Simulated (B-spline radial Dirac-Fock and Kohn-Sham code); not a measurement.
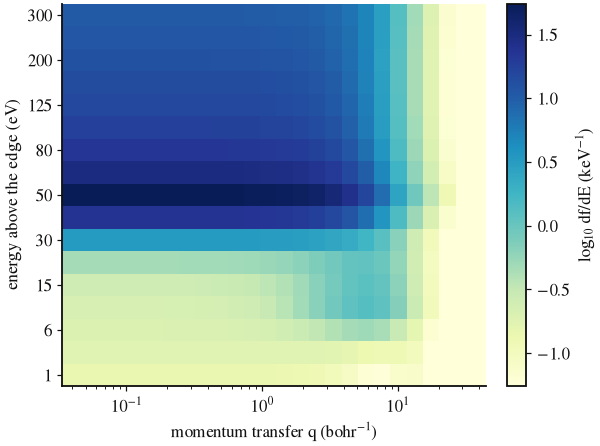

The generalised oscillator strength of one subshell against momentum transfer and energy above the edge (a Bethe surface; one row an energy, not to scale). Species: the tennessine atom, N7 (4f7/2) edge at 1236.5 eV (a computed orbital energy). Computed with a B-spline radial atomic code: first Born approximation, a Dirac–Hartree–Slater potential with a Latter tail, continuum alone (no white lines).

**Is there a maximum at finite q at 250 eV above the edge?**

No marked one: the strength stays within 10 % of its optical limit until it falls off.
